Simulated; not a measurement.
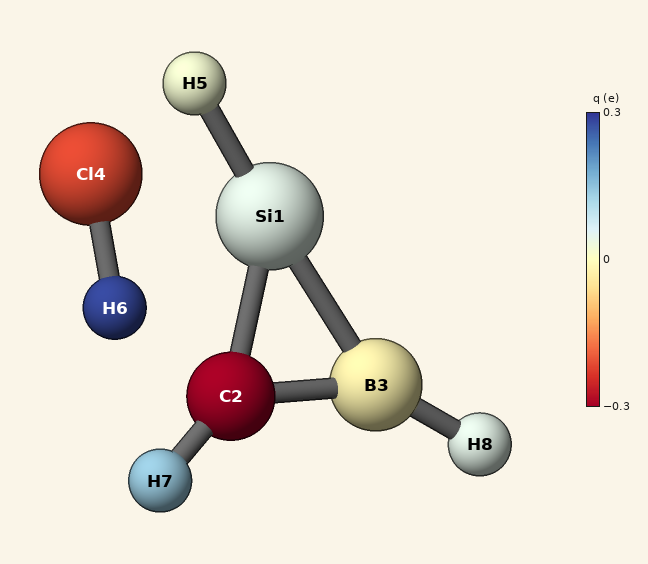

Atoms are coloured by their Mulliken charges. The computed structure is the end point of a PBE0-D4/def2-TZVP optimisation. No frequency run is at hand to confirm it as a minimum. Properties computed with RKS PBE0-D4/def2-TZVP.

> Which atom carries the highest charge (most positive or least negative)?

H6 (0.28 e).

> And the lowest?

C2 (−0.30 e).

Give the Mulliken charges atom by atom.

| atom | value (e) |
| --- | --- |
| Si1 | 0.05 |
| C2 | −0.30 |
| B3 | −0.02 |
| Cl4 | −0.21 |
| H5 | 0.02 |
| H6 | 0.28 |
| H7 | 0.14 |
| H8 | 0.05 |

Mulliken values depend strongly on the basis set and can even reverse the polarity of a bond.

Timing: a run of the PBE0-D4/def2-TZVP calculation behind this (8 atoms in its input) took 48 s of wall time on 2 threads of Intel Xeon Platinum 8259CL. The host was shared with other jobs. The program was a development build.
